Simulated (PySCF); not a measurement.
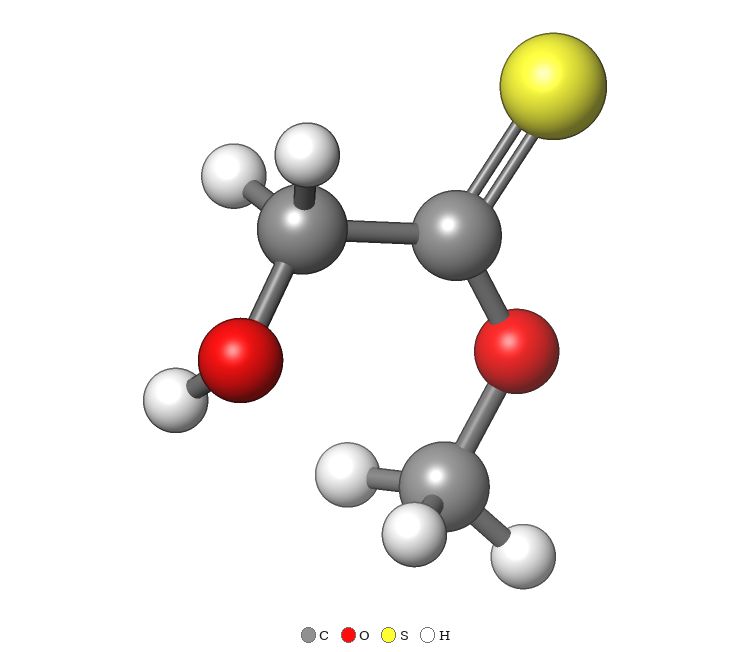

Geometry: an end point of a reaction path computed with GFN2-xTB. Method: PBE0/pcSseg-1, gas phase (PySCF 2.14.0).

Predict the main results.

The species is C₃H₆O₂S (`COC(=S)CO`).
- dipole moment: 4.95 D
- HOMO energy (Kohn–Sham orbital): −6.35 eV
- LUMO energy (Kohn–Sham orbital): −1.39 eV
- HOMO–LUMO gap: 4.95 eV

Run time: the PBE0/pcSseg-1 NMR shielding run behind this (12 atoms in its input) needed 30 s of wall time on one thread of Intel Xeon at 2.5 GHz, with a peak memory of 0.71 GiB. The host was shared, so the time is rough.
